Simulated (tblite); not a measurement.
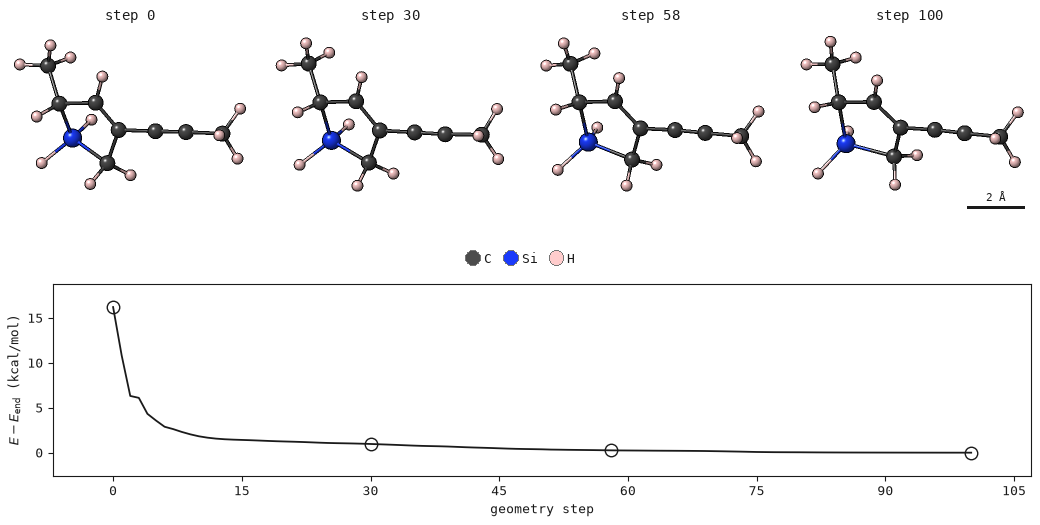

Frames of a relaxation of C8H12Si, marked on the history of the run. A ball-and-stick model, seen at a tilt.

Level of theory: GFN2-xTB geometry optimisation, gas phase (tblite 0.8.0). 

> Describe the path.

Over 100 geometry steps the energy falls by 16.2 kcal/mol. An H atom moves most after the best rigid fit: 0.98 Å. By element the largest moves are H 0.98 Å, C 0.43 Å, Si 0.34 Å. Some distances before and after: C–C 1.481 → 1.412 Å, C–C 1.268 → 1.333 Å, C–Si 1.859 → 1.917 Å, C–H 1.132 → 1.081 Å. Among the angles between lasting bonds that change: H–C–H 115.0° → 106.2°, Si–C–H 105.8° → 113.3°, C–C–Si 97.8° → 104.3°. Among other motions, torsion angles change about C–Si by about 30°, C–Si by about 30°, C–C by about 25°. From step 0 to 30: an H atom moves most (0.26 Å), energy −15.3 kcal/mol. From step 30 to 58: an H atom moves most (0.42 Å), energy −0.71 kcal/mol. From step 58 to 100: an H atom moves most (0.41 Å), energy −0.26 kcal/mol.

Cost: the GFN2-xTB geometry optimisation behind this (21 atoms in its input) took 0.72 s on one thread of Arm Neoverse V2, with a peak memory of 0.18 GiB. The host was shared, so the time is rough.
